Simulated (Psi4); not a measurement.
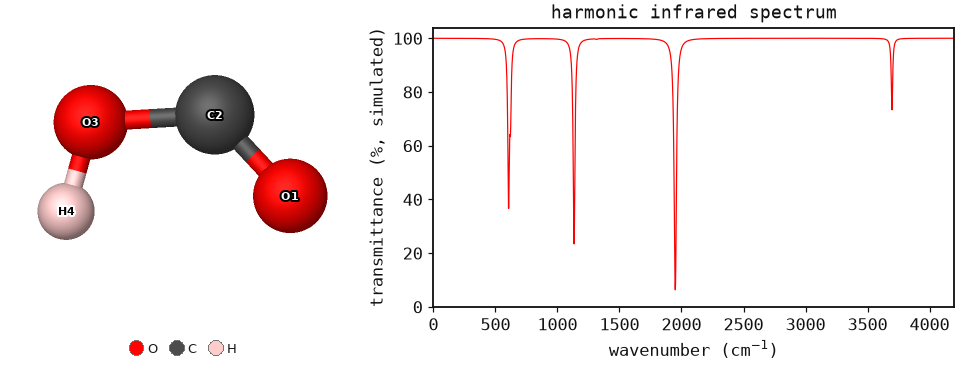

Infrared spectrum of CHO₂, SMILES O=[C]O, doublet. Unscaled harmonic wavenumbers and double-harmonic intensities, M06-2X/6-311G(d,p), Psi4, at a geometry relaxed at this level, isolated molecule. Lorentzian lines of 12 cm⁻¹ full width. Close modes add up in the curve.

### Which is the highest mode?

3697.0 cm⁻¹ (40.8 km/mol).

### Which lines are the most intense?

1949.8 cm⁻¹ (360.5 km/mol), 1133.9 cm⁻¹ (191.3 km/mol) and 606.3 cm⁻¹ (127.9 km/mol).

### List the modes.

```csv
cm⁻¹,km/mol
606.3,127.9
621.2,40.8
1133.9,191.3
1315.3,0.3
1949.8,360.5
3697.0,40.8
```

The Psi4 run behind this (4 atoms in its input) took 4.4 min of wall time on one thread of Intel Xeon Platinum 8259CL (Skylake/Cascade Lake). Launch command: `psi4 -n 1 input.in input.out`. The host was shared with other jobs.
